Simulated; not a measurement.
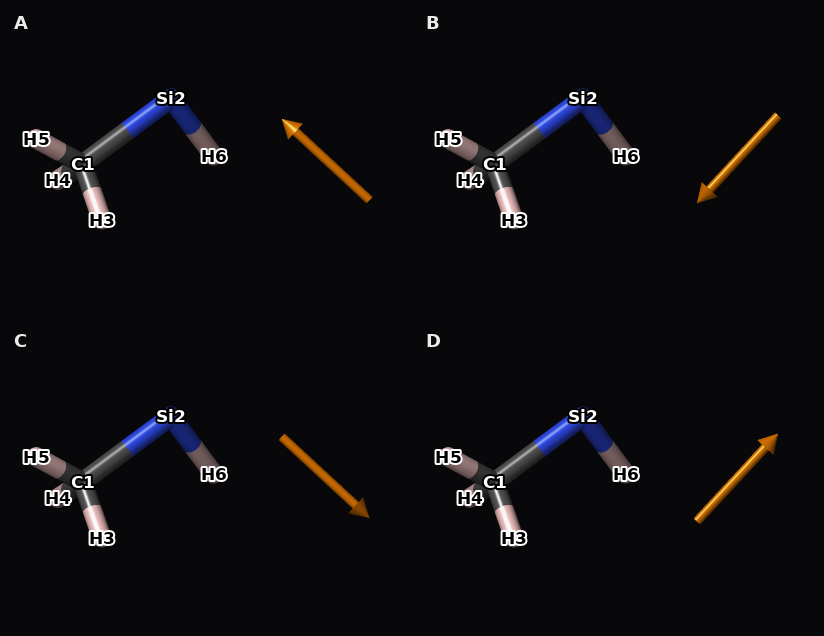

The same molecule four times, each with an arrow. The computed structure is the end point of a PBE-D4/def2-SVP optimisation. No frequency run is at hand to confirm it as a minimum. Properties computed with RKS PBE-D4/def2-SVP.

Question: Which arrow points along the dipole moment, from the negative to the positive end?

Answer: B. The dipole moment is 1.22 D; it points from the side of Si2 to the side of H3, H4 (the outermost atoms at the two ends).

The run behind this (6 atoms in its input) took 7.5 s of wall time on 2 threads of Intel Xeon Platinum 8488C. The host was shared, so the time is rough. The program was a development build.
